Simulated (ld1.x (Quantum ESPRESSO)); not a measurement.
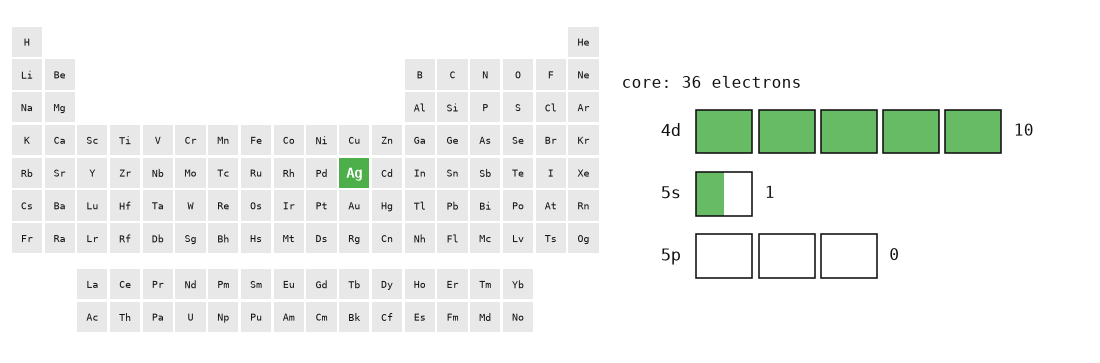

Left, the place of silver in the periodic table; right, the valence shells of the reference configuration: a box for each of the 2l + 1 orbitals, shaded by the share of the shell that is filled, with the electron count at the right.

## Ag: pseudopotential generation (part 1 of 2)

Silver (Ag, Z = 47), core [Kr], reference valence 4d10 5s1 5p0, valence charge 11. Computed at this level: TM potential, PBEsol, scalar-relativistic, made with ld1.x (Quantum ESPRESSO) 7.5.

### Input
```
 &input
   title='Ag', zed=47., rel=1, dft='PBESOL', iswitch=3,
   config='[Kr] 4d10 5s1 5p0',
   nld=3, rlderiv=4.30, eminld=-3.0, emaxld=5.0, deld=0.02
 /
 &inputp
   pseudotype=2, tm=.true., lloc=-1, rcloc=1.05,
   nlcc=.false.,
   file_pseudopw='Ag.UPF', file_wfcaegen='ae.wfc', file_wfcncgen='nc.wfc', file_beta='beta', file_chi='chi'
 /
3
5S  1  0   1.00   0.00  2.55  2.55  0.0
5P  2  1   0.00   0.00  3.95  3.95  0.0
4D  3  2  10.00   0.00  1.30  1.30  0.0
 &test
   configts(1)='4d10 5s1 5p0'
 /
```

### Input of the test run
```
 &input
   title='Ag', zed=47., rel=1, dft='PBESOL', iswitch=2,
   config='[Kr] 4d10 5s1 5p0'
 /
 &test
   file_pseudo='Ag.UPF', nconf=8,
   configts(1)='4d10 5s1 5p0',
   configts(2)='4d10 5s0 5p0',
   configts(3)='4d9 5s0 5p0',
   configts(4)='4d8 5s0 5p0',
   configts(5)='4d10 5s0 5p1',
   configts(6)='4d9 5s2 5p0',
   configts(7)='4d9 5s1 5p0',
   configts(8)='4d9 5s1 5p1'
 /
```

Command:
```bash
ld1.x < Ag.in > Ag.out
```

### Output
```
     Program LD1 v.7.5
     --------------------------- All-electron run ----------------------------

     Ag
     scalar relativistic calculation

     atomic number is 47.00
     dft =PBESOL   lsd =0 sic =0 latt =0  beta=0.20 tr2=1.0E-14
     Exchange-correlation= PBESOL
                           (   1   4  10   8   0   0   0)
     mesh =1237 r(mesh) =  99.46963 a.u. xmin = -7.00 dx = 0.01250
     1 Ry =  13.60569312 eV, c = 137.03599908

     n l     nl                  e(Ry)          e(Ha)          e(eV)
     1 0     1S 1( 2.00)     -1860.7139      -930.3570    -25316.3028
     2 0     2S 1( 2.00)      -273.9810      -136.9905     -3727.7009
     2 1     2P 1( 6.00)      -245.7977      -122.8988     -3344.2476
     3 0     3S 1( 2.00)       -50.2097       -25.1048      -683.1372
     3 1     3P 1( 6.00)       -40.9546       -20.4773      -557.2152
     4 0     4S 1( 2.00)        -6.9800        -3.4900       -94.9679
     4 1     4P 1( 6.00)        -4.3006        -2.1503       -58.5130
     3 2     3D 1(10.00)       -26.3487       -13.1744      -358.4925
     4 2     4D 1(10.00)        -0.5478        -0.2739        -7.4526
     5 0     5S 1( 1.00)        -0.3249        -0.1624        -4.4204
     5 1     5P 1( 0.00)        -0.0491        -0.0246        -0.6684

     final scf error:  4.2E-15 reached in  26 iterations

     Etot =  -10627.010055 Ry,   -5313.505027 Ha, -144587.837622 eV

     Ekin =   11039.570900 Ry,    5519.785450 Ha,  150201.013873 eV
     Encl =  -25693.276698 Ry,  -12846.638349 Ha, -349574.838074 eV
     Eh   =    4319.743760 Ry,    2159.871880 Ha,   58773.107973 eV
     Exc  =    -293.048017 Ry,    -146.524009 Ha,   -3987.121395 eV

     normalization and overlap integrals

     s(1S/1S) =  1.000000  <r> =   0.0311  <r2> =    0.0013  r(max) =   0.0202
     s(2S/2S) =  1.000000  <r> =   0.1350  <r2> =    0.0215  r(max) =   0.1136
     s(2P/2P) =  1.000000  <r> =   0.1177  <r2> =    0.0169  r(max) =   0.0907
     s(3S/3S) =  1.000000  <r> =   0.3688  <r2> =    0.1556  r(max) =   0.3328
     s(3P/3P) =  1.000000  <r> =   0.3678  <r2> =    0.1571  r(max) =   0.3246
     s(4S/4S) =  1.000000  <r> =   0.9118  <r2> =    0.9430  r(max) =   0.8186
     s(4P/4P) =  1.000000  <r> =   1.0010  <r2> =    1.1503  r(max) =   0.8714
     s(3D/3D) =  1.000000  <r> =   0.3459  <r2> =    0.1426  r(max) =   0.2725
     s(4D/4D) =  1.000000  <r> =   1.4189  <r2> =    2.5100  r(max) =   1.0381
     s(5S/5S) =  1.000000  <r> =   3.1342  <r2> =   11.4663  r(max) =   2.4902
     s(5P/5P) =  1.000000  <r> =   5.3545  <r2> =   35.4286  r(max) =   3.7616

     ------------------------ End of All-electron run ------------------------

     --------------------- Generating NC pseudopotential ---------------------

      Generating local potential from pseudized AE potential:
      Matching radius rcloc =   1.0500

      Local pseudo, rcloc= 1.051 Estimated cut-off energy=    22.81 Ry

      Wfc   5S  rcut= 2.521  Using Troullier-Martins method

      Wfc   5P  rcut= 3.954  Using Troullier-Martins method

      Wfc   4D  rcut= 1.316  Using Troullier-Martins method

     ------------------- End of pseudopotential generation -------------------

     --------------------------- All-electron run ----------------------------

     Ag
     scalar relativistic calculation

     atomic number is 47.00
     dft =PBESOL   lsd =0 sic =0 latt =0  beta=0.20 tr2=1.0E-14
     Exchange-correlation= PBESOL
                           (   1   4  10   8   0   0   0)
     mesh =1237 r(mesh) =  99.46963 a.u. xmin = -7.00 dx = 0.01250
     1 Ry =  13.60569312 eV, c = 137.03599908

     n l     nl                  e(Ry)          e(Ha)          e(eV)
     1 0     1S 1( 2.00)     -1860.7139      -930.3570    -25316.3028
     2 0     2S 1( 2.00)      -273.9810      -136.9905     -3727.7009
     2 1     2P 1( 6.00)      -245.7977      -122.8988     -3344.2476
     3 0     3S 1( 2.00)       -50.2097       -25.1048      -683.1372
     3 1     3P 1( 6.00)       -40.9546       -20.4773      -557.2152
     4 0     4S 1( 2.00)        -6.9800        -3.4900       -94.9679
     4 1     4P 1( 6.00)        -4.3006        -2.1503       -58.5130
     3 2     3D 1(10.00)       -26.3487       -13.1744      -358.4925
     4 2     4D 1(10.00)        -0.5478        -0.2739        -7.4526
     5 0     5S 1( 1.00)        -0.3249        -0.1624        -4.4204
     5 1     5P 1( 0.00)        -0.0491        -0.0246        -0.6684

     final scf error:  4.2E-15 reached in  26 iterations

     Etot =  -10627.010055 Ry,   -5313.505027 Ha, -144587.837622 eV

     Ekin =   11039.570900 Ry,    5519.785450 Ha,  150201.013873 eV
     Encl =  -25693.276698 Ry,  -12846.638349 Ha, -349574.838074 eV
     Eh   =    4319.743760 Ry,    2159.871880 Ha,   58773.107973 eV
     Exc  =    -293.048017 Ry,    -146.524009 Ha,   -3987.121395 eV

     normalization and overlap integrals

     s(1S/1S) =  1.000000  <r> =   0.0311  <r2> =    0.0013  r(max) =   0.0202
     s(2S/2S) =  1.000000  <r> =   0.1350  <r2> =    0.0215  r(max) =   0.1136
     s(2P/2P) =  1.000000  <r> =   0.1177  <r2> =    0.0169  r(max) =   0.0907
     s(3S/3S) =  1.000000  <r> =   0.3688  <r2> =    0.1556  r(max) =   0.3328
     s(3P/3P) =  1.000000  <r> =   0.3678  <r2> =    0.1571  r(max) =   0.3246
     s(4S/4S) =  1.000000  <r> =   0.9118  <r2> =    0.9430  r(max) =   0.8186
     s(4P/4P) =  1.000000  <r> =   1.0010  <r2> =    1.1503  r(max) =   0.8714
     s(3D/3D) =  1.000000  <r> =   0.3459  <r2> =    0.1426  r(max) =   0.2725
     s(4D/4D) =  1.000000  <r> =   1.4189  <r2> =    2.5100  r(max) =   1.0381
     s(5S/5S) =  1.000000  <r> =   3.1342  <r2> =   11.4663  r(max) =   2.4902
     s(5P/5P) =  1.000000  <r> =   5.3545  <r2> =   35.4286  r(max) =   3.7616

     ------------------------ End of All-electron run ------------------------

     Computing logarithmic derivative in   4.28929
     Message from routine run_pseudo:
     Warning: convergence not achieved
     Computing logarithmic derivative in   4.28929
     Computing the partial wave expansion
     R is outside the sphere for l=    0 j= 0.00
     R is outside the sphere for l=    1 j= 0.00
     R is outside the sphere for l=    2 j= 0.00

     ---------------------- Testing the pseudopotential ----------------------

     Ag
     scalar relativistic calculation

     atomic number is 47.00   valence charge is 11.00
     dft =PBESOL   lsd =0 sic =0 latt =0  beta=0.20 tr2=1.0E-14
     mesh =1237 r(mesh) =  99.46963 xmin = -7.00 dx = 0.01250

     n l     nl             e AE (Ry)        e PS (Ry)    De AE-PS (Ry)
     3 2     4D   1(10.00)       -0.54776       -0.54776        0.00000
     1 0     5S   1( 1.00)       -0.32490       -0.32490        0.00000
     2 1     5P   1( 0.00)       -0.04913       -0.04913        0.00000

     eps = 3.2E-11  iter =201

     Etot =  -10627.010055 Ry,   -5313.505027 Ha, -144587.837622 eV
     Etotps =   -74.158895 Ry,     -37.079447 Ha,   -1008.983161 eV

     Ekin =      66.952467 Ry,      33.476233 Ha,     910.934717 eV
     Encl =    -209.902257 Ry,    -104.951129 Ha,   -2855.865695 eV
     Ehrt =      71.823804 Ry,      35.911902 Ha,     977.212633 eV
     Ecxc =     -11.344805 Ry,      -5.672402 Ha,    -154.353932 eV
     Epseu=       8.311897 Ry,       4.155948 Ha,     113.089116 eV

     ---------------------- End of pseudopotential test ----------------------
```

### Output of the test run (extracts)
```
     ---------------------- Testing the pseudopotential ----------------------

     Ag
     scalar relativistic calculation

     atomic number is 47.00   valence charge is 11.00
     dft =PBESOL   lsd =0 sic =0 latt =0  beta=0.20 tr2=1.0E-14
     mesh =1237 r(mesh) =  99.46963 xmin = -7.00 dx = 0.01250

     n l     nl             e AE (Ry)        e PS (Ry)    De AE-PS (Ry)
     3 2     4D   1(10.00)       -0.54776       -0.54776        0.00000
     1 0     5S   1( 1.00)       -0.32490       -0.32490        0.00000
     2 1     5P   1( 0.00)       -0.04913       -0.04913        0.00000

     eps = 1.6E-09  iter =201

     Etot =  -10627.010055 Ry,   -5313.505027 Ha, -144587.837622 eV
     Etotps =   -74.158895 Ry,     -37.079447 Ha,   -1008.983161 eV

     Ekin =      66.952467 Ry,      33.476233 Ha,     910.934717 eV
     Encl =    -209.902257 Ry,    -104.951129 Ha,   -2855.865695 eV
     Ehrt =      71.823804 Ry,      35.911902 Ha,     977.212633 eV
     Ecxc =     -11.344805 Ry,      -5.672402 Ha,    -154.353932 eV
     Epseu=       8.311897 Ry,       4.155948 Ha,     113.089116 eV

     ---------------------- End of pseudopotential test ----------------------

     ---------------------- Testing the pseudopotential ----------------------

     Ag
     scalar relativistic calculation

     atomic number is 47.00   valence charge is 11.00
     dft =PBESOL   lsd =0 sic =0 latt =0  beta=0.20 tr2=1.0E-14
     mesh =1237 r(mesh) =  99.46963 xmin = -7.00 dx = 0.01250

     n l     nl             e AE (Ry)        e PS (Ry)    De AE-PS (Ry)
     3 2     4D   1(10.00)       -1.14970       -1.14715       -0.00255
     1 0     5S   1( 0.00)       -0.82558       -0.82586        0.00028
     2 1     5P   1( 0.00)       -0.45342       -0.45483        0.00142

     eps = 6.6E-15  iter =  7

     Etot =  -10626.440783 Ry,   -5313.220392 Ha, -144580.092288 eV
     Etotps =   -73.589364 Ry,     -36.794682 Ha,   -1001.234299 eV
     dEtot_ae =       0.569272 Ry
     dEtot_ps =       0.569531 Ry,   Delta E=      -0.000259 Ry

     Ekin =      67.793645 Ry,      33.896823 Ha,     922.379533 eV
     Encl =    -203.823623 Ry,    -101.911811 Ha,   -2773.161665 eV
     Ehrt =      65.472639 Ry,      32.736320 Ha,     890.800638 eV
     Ecxc =     -10.997450 Ry,      -5.498725 Ha,    -149.627930 eV
     Epseu=       7.965425 Ry,       3.982712 Ha,     108.375127 eV

     ---------------------- End of pseudopotential test ----------------------

     ---------------------- Testing the pseudopotential ----------------------

     Ag
     scalar relativistic calculation

     atomic number is 47.00   valence charge is 11.00
     dft =PBESOL   lsd =0 sic =0 latt =0  beta=0.20 tr2=1.0E-14
     mesh =1237 r(mesh) =  99.46963 xmin = -7.00 dx = 0.01250

     n l     nl             e AE (Ry)        e PS (Ry)    De AE-PS (Ry)
     3 2     4D   1( 9.00)       -2.12305       -2.12438        0.00133
     1 0     5S   1( 0.00)       -1.52198       -1.76463        0.24265  !
     2 1     5P   1( 0.00)       -1.04282       -1.04282        0.00000

     eps = 9.7E-16  iter =  7

     Etot =  -10624.815478 Ry,   -5312.407739 Ha, -144557.978885 eV
     Etotps =   -71.965084 Ry,     -35.982542 Ha,    -979.134843 eV
     dEtot_ae =       2.194577 Ry
     dEtot_ps =       2.193811 Ry,   Delta E=       0.000766 Ry

     Ekin =      65.681784 Ry,      32.840892 Ha,     893.646198 eV
     Encl =    -191.342049 Ry,     -95.671025 Ha,   -2603.341207 eV
     Ehrt =      55.921145 Ry,      27.960573 Ha,     760.845939 eV
     Ecxc =     -10.106935 Ry,      -5.053468 Ha,    -137.511860 eV
     Epseu=       7.880972 Ry,       3.940486 Ha,     107.226087 eV

     ---------------------- End of pseudopotential test ----------------------

     ---------------------- Testing the pseudopotential ----------------------

     Ag
     scalar relativistic calculation

     atomic number is 47.00   valence charge is 11.00
     dft =PBESOL   lsd =0 sic =0 latt =0  beta=0.20 tr2=1.0E-14
     mesh =1237 r(mesh) =  99.46963 xmin = -7.00 dx = 0.01250

     n l     nl             e AE (Ry)        e PS (Ry)    De AE-PS (Ry)
     3 2     4D   1( 8.00)       -3.21369       -3.22605        0.01237  !
     1 0     5S   1( 0.00)       -2.30154       -2.30154        0.00000
     2 1     5P   1( 0.00)       -1.72883       -1.72883        0.00000

     eps = 2.7E-15  iter =  9

     Etot =  -10622.156167 Ry,   -5311.078084 Ha, -144521.797113 eV
     Etotps =   -69.299250 Ry,     -34.649625 Ha,    -942.864327 eV
     dEtot_ae =       4.853888 Ry
     dEtot_ps =       4.859645 Ry,   Delta E=      -0.005757 Ry

     Ekin =      62.531664 Ry,      31.265832 Ha,     850.786637 eV
     Encl =    -176.682647 Ry,     -88.341323 Ha,   -2403.889873 eV
     Ehrt =      46.245181 Ry,      23.122591 Ha,     629.197747 eV
     Ecxc =      -9.078270 Ry,      -4.539135 Ha,    -123.516150 eV
     Epseu=       7.684821 Ry,       3.842410 Ha,     104.557313 eV

     ---------------------- End of pseudopotential test ----------------------
```

(Continued in part 2.) Outcome of the run: generated, with a ghost state.

Time and hardware: the calculation behind this needed 2.8 s (wall time) on one thread (processor not recorded).
